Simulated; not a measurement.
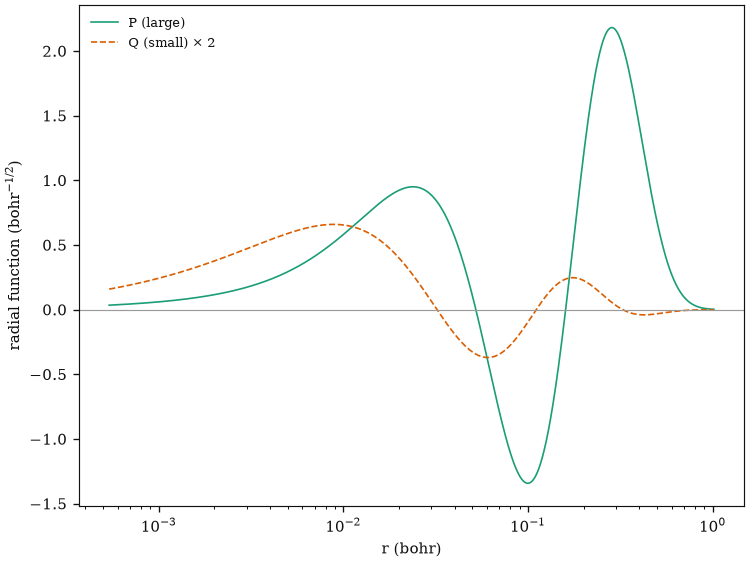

Np⁴⁷⁺ (Z = 93, 46 electrons) in the configuration [Kr] 4d10. The calculation used the in-house radial solver at this level: Dirac Kohn-Sham, PBEsol, spin-unpolarised, spherical densities, finite nucleus.

The plot shows the large and small radial components of one occupied spinor.

Q: Which spinor (n, l, j) is it?

Answer: It is 4p1/2. The spinor has κ = 1: the large component has l = 1 and 2 radial nodes (r = 0.0522 and 0.160 bohr), the small one has l = 0. The small component carries 0.44 % of the norm; ⟨r⟩ = 0.292 bohr and the eigenvalue is −3239 eV. The nodes of P give n − l − 1 and its extent picks the shell; Q has as many nodes as P for κ < 0 and one more for κ > 0.

The run behind this took 0.14 s of wall time on one thread of Intel Xeon Platinum 8259CL. The host was shared with other jobs, which can slow a run.
